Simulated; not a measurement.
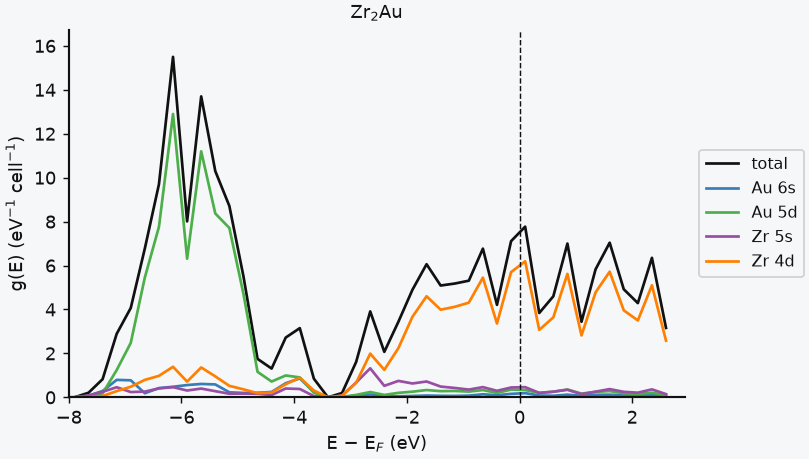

Density of states. Energies are counted from the Fermi level. The partial curves are projected on Löwdin-orthogonalised atomic shells.

Structure: Zr₂Au (amorphous cell), 6 atoms in the cell; a = 5.51 Å, b = 4.72 Å, c = 5.28 Å, α = 78.62°, β = 71.49°, γ = 96.88°.

DFT with r2SCAN, PAW plane waves, no spin polarisation, 4×4×4 k mesh, 500 eV cutoff, Gaussian smearing of 0.12 eV.

> What is the density of states at the Fermi level?

It is a metal. The density of states at the Fermi level is about 7.4 per eV and cell (mean within 0.25 eV), or 1.2 per atom.

> What carries the states at the Fermi level?

By projected weight, the states within 0.3 eV of the Fermi level are Zr 4d (85 %).

The atoms aren't at rest in this cell (largest force 1.6 eV/Å), so the relaxed material can differ. Spin-orbit coupling is left out, which matters for Au. The run has no spin polarisation, and a density of states this high at the Fermi level may favour a magnetic state.

Run time: the run behind this (6 atoms in its input) took 72 s on 2 threads (processor not recorded). The program was a development build.
